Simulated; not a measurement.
# Atoms in GaI₃

GaI₃, tetragonal, space group P4mm (No. 99), a = 5.207 Å and c = 6.839 Å. The picture shows the structure after relaxing cell and atoms with PBEsol.

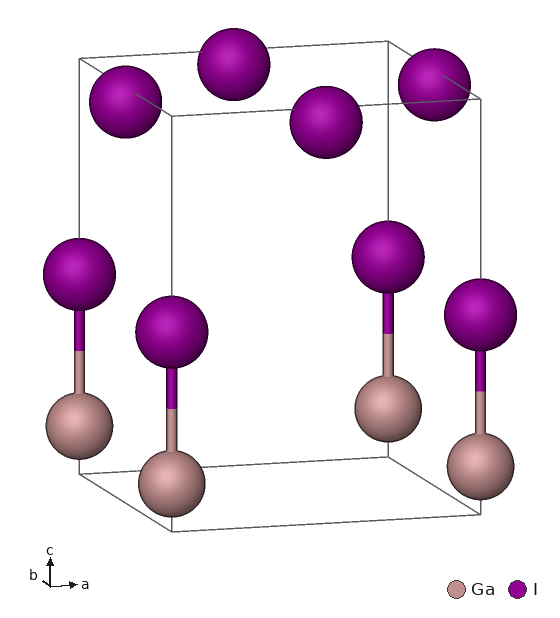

The picture shows more atoms than one cell owns: a corner is shared by eight cells, an edge by four and a face by two. That gives:

| element | place | drawn | share of each | atoms |
| --- | --- | --- | --- | --- |
| Ga | on an edge | 4 | 1/4 | 1 |
| I | on an edge | 4 | 1/4 | 1 |
| I | on a face | 4 | 1/2 | 2 |

So the cell holds 1 Ga and 3 I, which is one formula unit of GaI₃.

Its volume is 185.45 Å³ and the atoms in it weigh 450.44 u, so the density is 450.44 × 1.6605 / 185.45 = 4.03 g/cm³.

This arrangement was built for the calculation; it isn't taken from a measured crystal.

Cost of the run (cell relaxation, PBEsol, GaI3, 4 atoms, k-mesh 8×8×8, cutoff 420 eV): 4.7 min of wall time on 4 threads of Arm Neoverse V2, shared host.
